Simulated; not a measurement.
```xyz
5

C    -0.3095   -1.9390    0.6274
Ag   -0.4950   -3.0205   -1.1745
Ga   -0.0876   -0.6419    2.7885
O    -0.6141   -2.5076    1.7274
O     0.1043   -0.7335    0.5886
```

Geometry: BLYP-D3(BJ)/def2-SVP; core potentials replace the inner electrons of Ag.

Computed with isolated molecule in a Gaussian basis; Kohn-Sham density functional theory, functional PBE0.

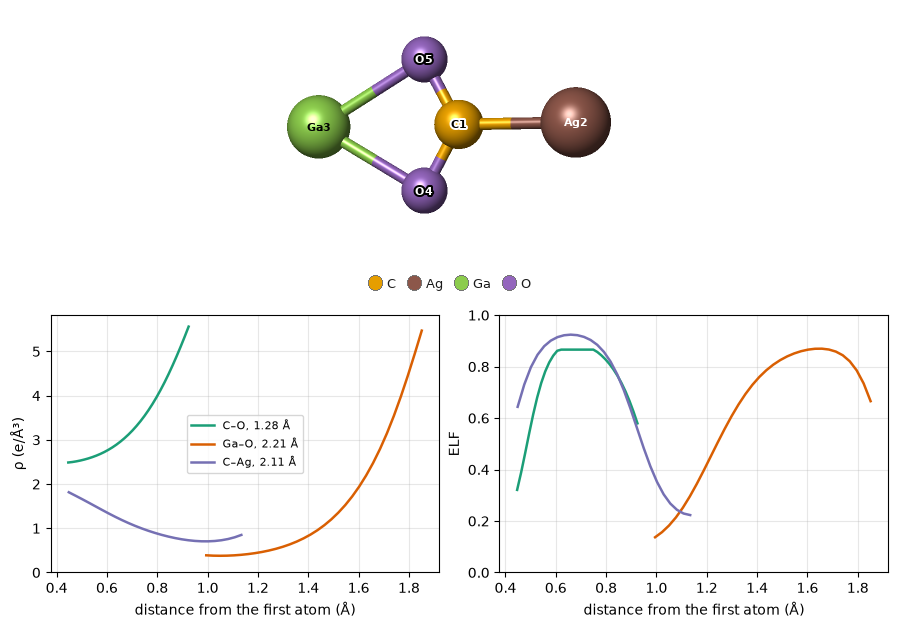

CAgGaO₂. Electron density and ELF along straight lines between neighbouring atoms. The curves leave out the atomic cores. The structure is drawn too.

> Compare the contacts.

C–O (1.28 Å): ρ is about 2.9 e/Å³ halfway; the ELF peaks at about 0.85 between the atoms (a polar covalent bond).
Ga–O (2.21 Å): ρ is about 0.39 e/Å³ halfway; the ELF is about 0.25 at the midpoint.
C–Ag (2.11 Å): ρ at the midpoint is about 0.73 e/Å³; the ELF peaks at about 0.90 in the valence shell of C, 0.7 Å from its nucleus, and is about 0.25 at the midpoint.

The run behind this (5 atoms in its input) took 11 s on 2 threads of Arm Neoverse V1. Command: `dft run input.yaml --threads 2 --pin off --max-ram 4350MiB --events-out events.jsonl --progress --plain --runs-dir runs`. The host was shared, and the program was a development build.
